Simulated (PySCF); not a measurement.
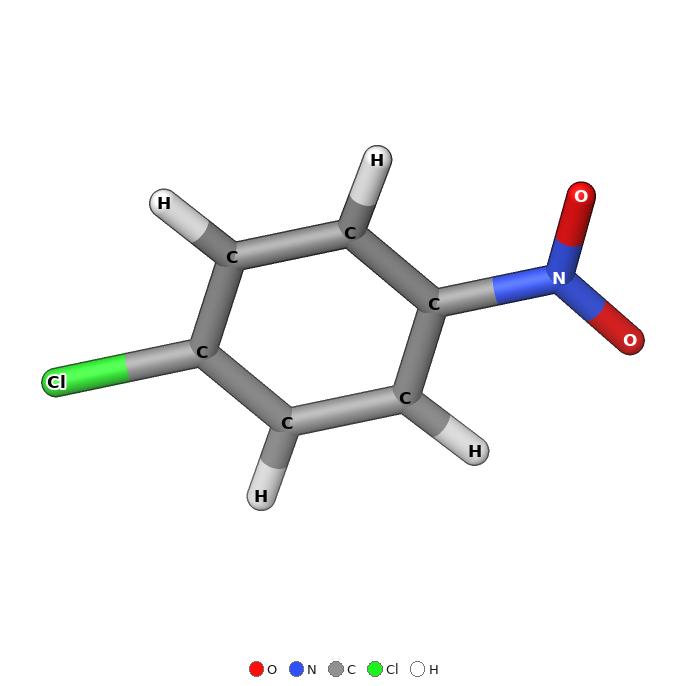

Stick drawing of a structure. Every bond is drawn as one stick, whatever its order.

Question: Count the atoms of each element.

Answer: C6H4ClNO2, 14 atoms: 6 carbon, 4 hydrogen, 1 chlorine, 1 nitrogen and 2 oxygen.

Question: Name functional groups in it.

Answer: Among them: C–Cl bond.

Question: Describe its rings.

Answer: Independent rings (smallest set): 1 of 6 members, 1 of them aromatic.

The parts below concern this one geometry. Atoms keep their numbers from picture to picture. The geometry was computed by an optimisation with PBE0-D3(BJ)/def2-SVP. No frequency run is at hand to confirm it as a minimum.

Dipole moment

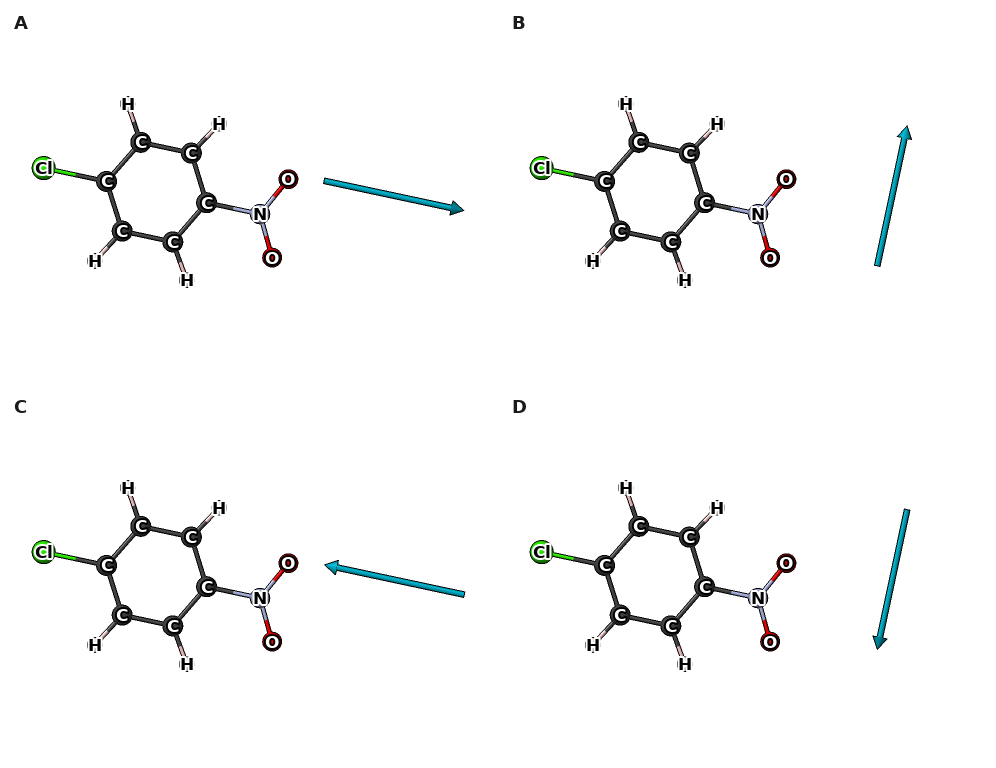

The same molecule four times, each with an arrow. No frequency run is at hand to confirm it as a minimum. Properties computed with ωB97X-D/def2-SVPD, gas phase (PySCF 2.14.0).

Question: Which arrow points along the dipole moment, from the negative to the positive end?

Answer: C. The dipole moment is 3.08 D.

Polarisability

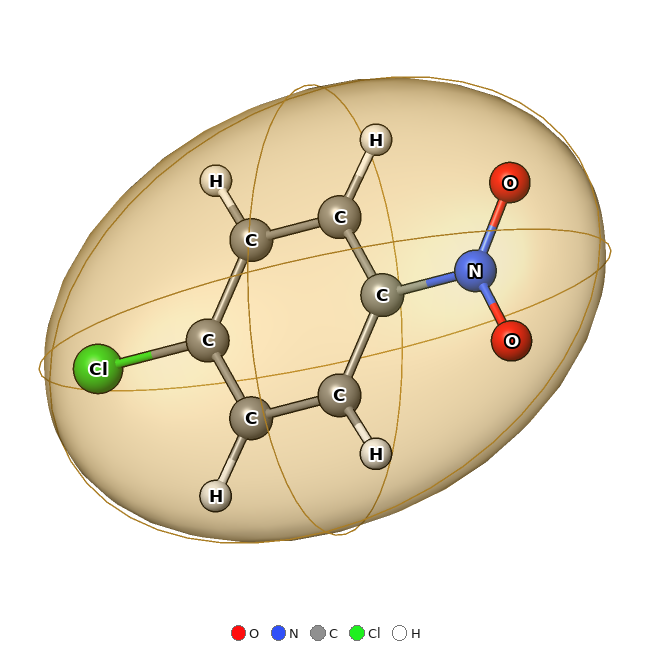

The ellipsoid shows the static dipole polarisability: its half-axes are proportional to the principal values. No frequency run is at hand to confirm it as a minimum. Computed with ωB97X-D/def2-SVPD (PySCF 2.14.0).

Question: Give the principal values, the mean and the anisotropy.

Answer: Principal values 56.3, 101.7, 145.6 bohr³; mean 101.2 bohr³ (15.00 Å³); anisotropy 77.3 bohr³, so the longest axis is 2.59 times the shortest.

NMR shielding

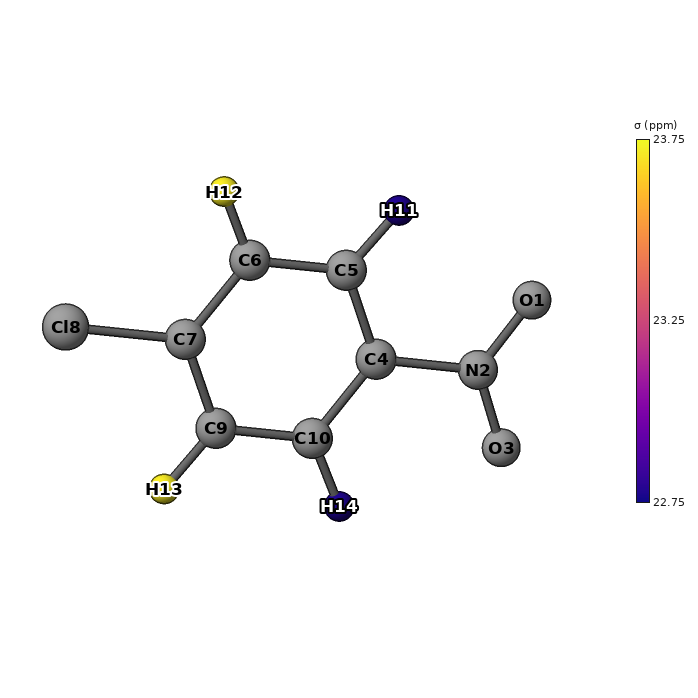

Atoms are coloured by their isotropic NMR shieldings (H only, the others grey). No frequency run is at hand to confirm it as a minimum. Level of theory: GIAO PBE0/pcSseg-1 NMR shielding, non-relativistic, gas phase (PySCF 2.14.0).

Give the isotropic NMR shieldings of the H atoms atom by atom.

| atom | σ (ppm) |
| --- | --- |
| H11 | 22.78 |
| H12 | 23.71 |
| H13 | 23.71 |
| H14 | 22.78 |

Wall times with 14 atoms in the input: PBE0/pcSseg-1 NMR shielding, 46 s; PBE0-D3(BJ)/def2-SVP geometry optimisation, 95 s; TDDFT wB97X-D/def2-SVPD, 6 min. They ran on one thread (processor not recorded). Each time covers all that its run computed.
